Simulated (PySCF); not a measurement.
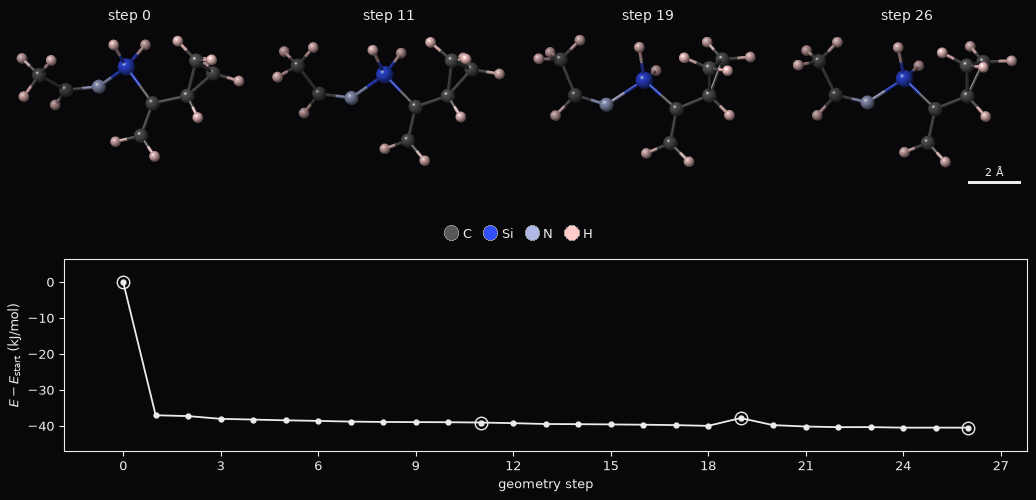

Frames of a relaxation of C₇H₁₃NSi, marked on the history of the run. The picture is a ball-and-stick view, seen at a tilt.

The start comes from GFN2-xTB. Its atoms were then displaced at random by about 0.01 Å.

All numbers below come from PySCF 2.14.0, density-fitted response routines, PBE0-D3(BJ)/def2-SVP geometry optimisation, gas phase. 

**What happens along the run?**

The largest move after the best rigid fit is that of an H atom, 1.23 Å. By element the largest moves are H 1.23 Å, N 0.80 Å, C 0.57 Å, Si 0.52 Å. Among the contacts that change: N–Si 1.668 → 1.747 Å, C–H 1.040 → 1.093 Å, C–C 1.518 → 1.492 Å, H–Si 1.470 → 1.496 Å. Bond angles that change, for instance: N–Si–H 120.9° → 114.9°, N–Si–H 101.2° → 106.9°, C–C–Si 122.0° → 117.5°. Among other motions, torsion angles change about C–Si by about 30°, N–Si by about 25°, C–C by about 20°. Over 26 geometry steps the energy falls by 40.5 kJ/mol. From step 0 to 11: an H atom moves most (0.80 Å), energy −39.0 kJ/mol. From step 11 to 19: an H atom moves most (0.98 Å), energy +1.24 kJ/mol. From step 19 to 26: an H atom moves most (0.31 Å), energy −2.67 kJ/mol.

```
step  E − E(0), kJ/mol
   0              0.00
   1            -37.02
   2            -37.26
   3            -38.01
   4            -38.22
   5            -38.43
   6            -38.59
   7            -38.79
   8            -38.89
   9            -38.92
  10            -38.96
  11            -39.04
  12            -39.21
  13            -39.45
  14            -39.49
  15            -39.57
  16            -39.65
  17            -39.76
  18            -39.97
  19            -37.80
  20            -39.76
  21            -40.15
  22            -40.33
  23            -40.31
  24            -40.47
  25            -40.46
  26            -40.47
```

Run time: the PBE0-D3(BJ)/def2-SVP geometry optimisation behind this (22 atoms in its input) took 7.8 min of wall time on one thread of Arm Neoverse V2, with a peak memory of 0.88 GiB. The host was shared with other jobs.
